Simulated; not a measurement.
# Ni: single-point calculation

Ni (slab, 4 atoms in the cell), set up with DFT, PBEsol, plane waves, PAW, Ueff = 30 eV on Ni f.

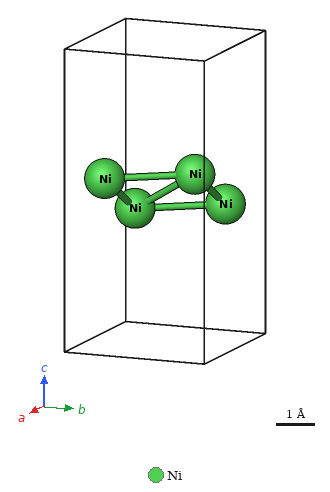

Fig. 1: The structure (ball-and-stick view of the cell of the calculation, with the vacuum cut short, seen slightly off an axis). An atom can appear more than once, as a periodic image. Near neighbours in the periodic cell (some may lie outside the picture): Ni has 6 Ni at 2.45 to 2.46 Å.

What the run reported

| quantity | value |
| --- | --- |
| outcome | refused by the program |
| hardware | 2 threads of Arm Neoverse V1, 24 GiB of memory available, shared host |

Diagnosis

The input was spoiled on purpose: a U on a shell that isn't there (`hamiltonian.hubbard`). The program refused the input: “inconsistent input (hamiltonian.hubbard.sites[].l, hamiltonian.hubbard.sites[].shell): the file of Ni doesn't list 4f, and it can't be added: PBE doesn't bind the shell 4f of the free atom, whose level lies at +1.11 eV …”

Input
```yaml
crystal:
  lattice:
    - [4.2368467844, 0.0, 0.0]
    - [0.0, 4.0185732436, 0.0]
    - [0.0, 0.0, 17.2231]
  atoms:
    - { symbol: Ni, position: [0.083333333, 0.75, 0.4644932586], spin: 1.0 }
    - { symbol: Ni, position: [0.416666667, 0.25, 0.4644932586], spin: 1.0 }
    - { symbol: Ni, position: [0.583333333, 0.75, 0.5355067414], spin: 1.0 }
    - { symbol: Ni, position: [0.916666667, 0.25, 0.5355067414], spin: 1.0 }
magnetization:
  spin_polarized: true
kpoints:
  mp_grid: { grid: [10, 10, 1] }
scf:
  occupations: { method: fermi_dirac, width: 0.05 }
  max_iter: 50
hamiltonian:
  xc: pbesol
  pseudopotentials: { kind: paw }
  hubbard: { sites: [{ species: Ni, l: f, u_eff: 30.0 }] }
output:
  forces: true
  stress: true
  eigenvalues: true
  populations: true
efield:
  axis: 3
  amplitude: 0
  dipole_correction: true
```

Launched with:
```bash
dft run input.yaml --threads 2 --pin off --max-ram 6144MiB --backend cpu --events-out ev --progress --plain --runs-dir out
```

What the program printed
```
Error: inconsistent input (hamiltonian.hubbard.sites[].l, hamiltonian.hubbard.sites[].shell): the file of Ni doesn't list 4f, and it can't be added: PBE doesn't bind the shell 4f of the free atom, whose level lies at +1.11 eV. Type an atom or ion with it (hamiltonian.pseudopotentials.projection_atoms), take another file or name another shell
```

Time and hardware: the run behind this (4 atoms in its input) lasted 0.15 s of wall time on 2 threads of Arm Neoverse V1. The machine was shared, and the program was a development build.
